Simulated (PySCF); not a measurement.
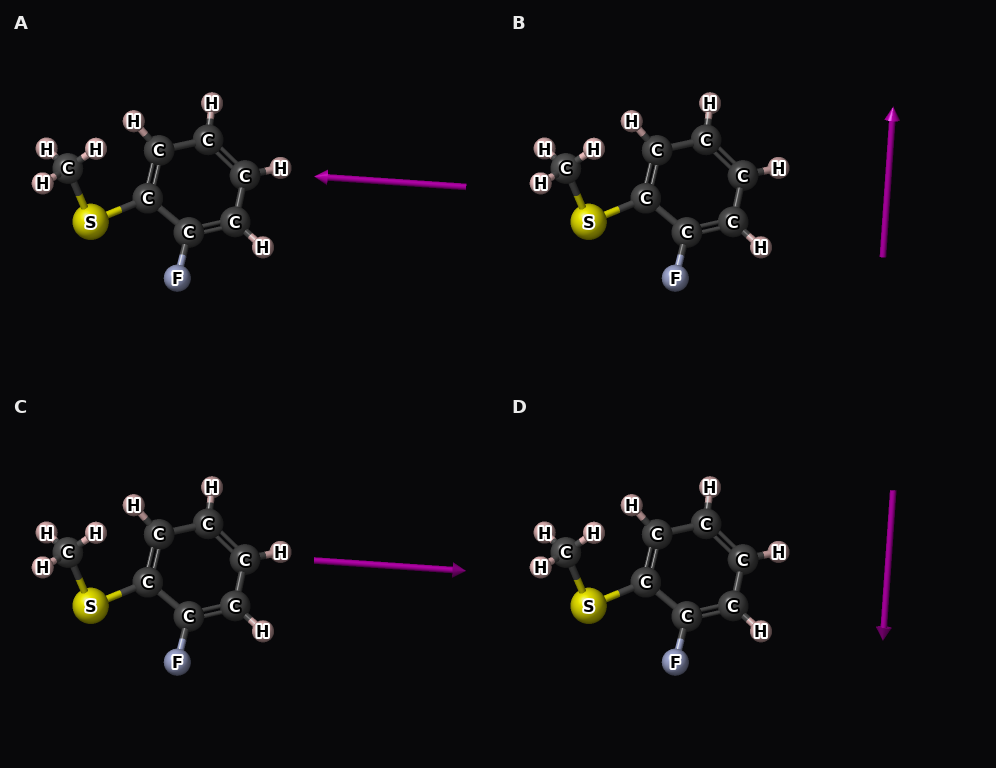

The same molecule four times, each with an arrow. Geometry: a frame of a GFN2-xTB molecular-dynamics simulation, not a minimum. Properties computed with PBE0/pcSseg-1, gas phase (PySCF 2.14.0).

Question: Which arrow points along the dipole moment, from the negative to the positive end?

Answer: B. The dipole moment is 2.83 D.

Cost: the PBE0/pcSseg-1 NMR shielding run behind this (16 atoms in its input) took 34 s on one thread (processor not recorded).
